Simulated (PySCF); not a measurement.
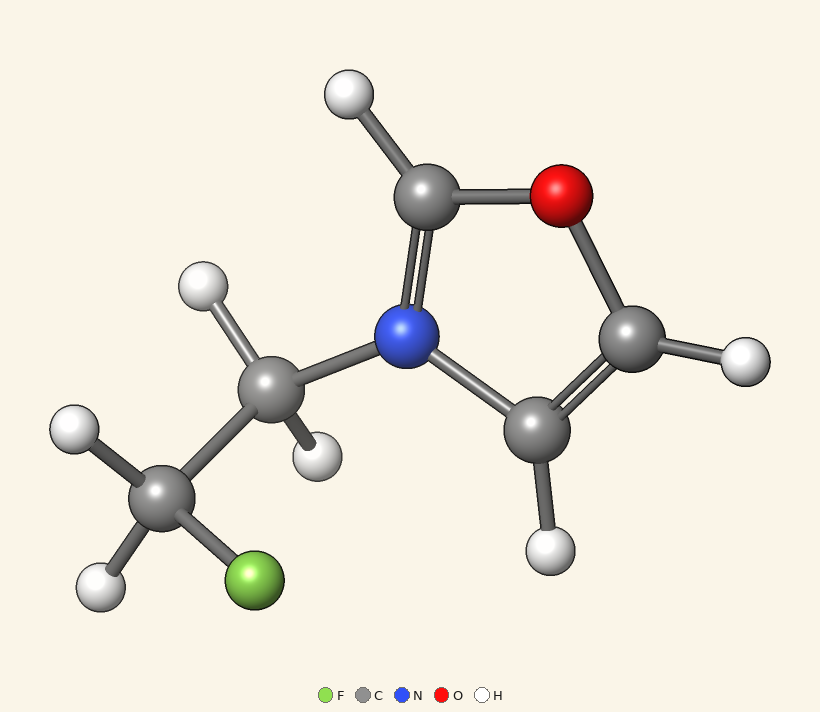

Rendered structure (ball-and-stick style).

The species has charge +1 and is a spin singlet. Geometry: an image of a reaction path computed with GFN2-xTB, not a minimum.

Identify the structure.

Formula C₅H₇FNO⁺. Its SMILES string is `FCC[n+]1ccoc1`. Independent rings (smallest set): 1 of 5 members, 1 of them aromatic. Among its groups: C–F bond. Coordination: 2 C tetrahedral; 1 N trigonal planar; 3 C trigonal planar; 1 O bent.

Run time: the PBE0/pcSseg-1 NMR shielding run behind this (15 atoms in its input) needed 19 s (wall time) on one thread of Intel Xeon Platinum 8581C, with a peak memory of 0.79 GiB. The host was shared, so the time is rough.
